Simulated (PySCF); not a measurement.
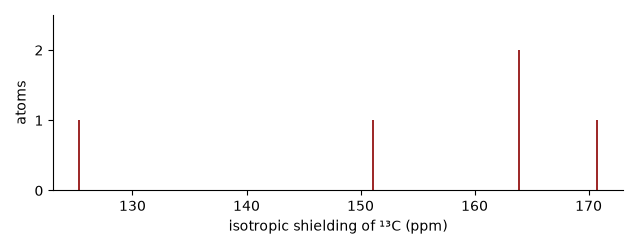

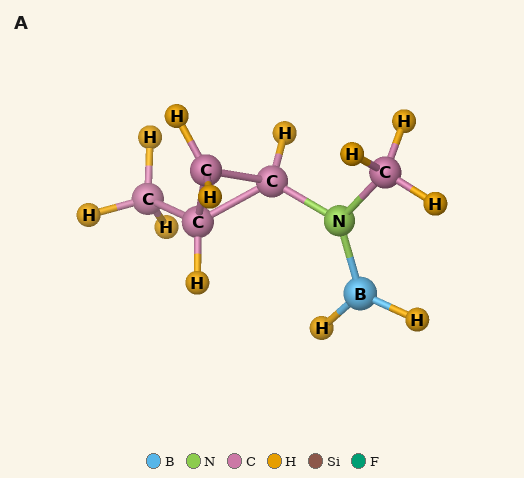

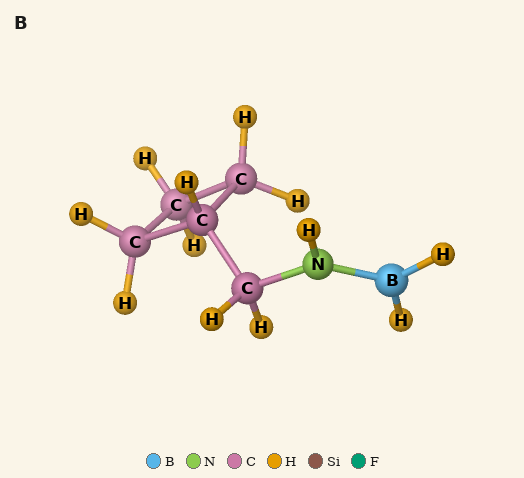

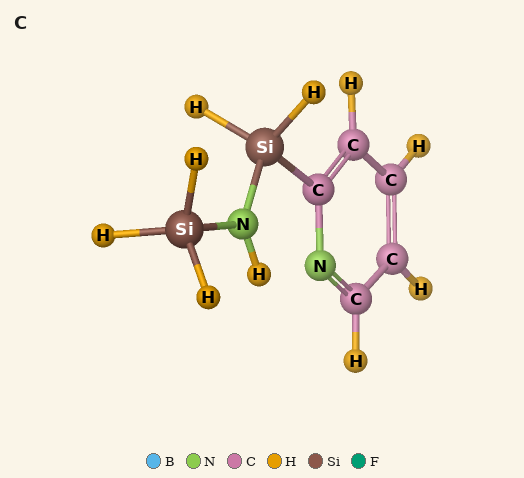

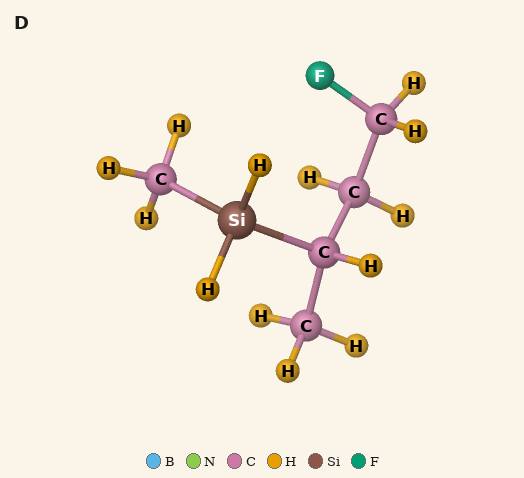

The sticks are computed shieldings of one of the molecules, for one fixed geometry (GFN2-xTB) with near-equal lines merged to their mean. Low shielding means a high chemical shift. Method: GIAO PBE0/pcSseg-1 NMR shielding, non-relativistic, gas phase (PySCF 2.14.0).

> Match the spectrum to a structure.

B, `BNCC1CCC1`. Its 5 C atoms give lines at 125.3, 151.1, 163.9 (2 atoms), 170.7 ppm.

The geometry is semi-empirical. Around B, Si such bond lengths and angles can be off by a tenth of an ångström or more and by several degrees, and values that hang on the shape move with them.

Run times: 4 timed runs behind this (PBE0/pcSseg-1 NMR shielding; inputs of 19 to 20 atoms) took 29 to 61 s of wall time each, on one thread of Arm Neoverse V1. The hosts were shared with other jobs, which can slow a run.
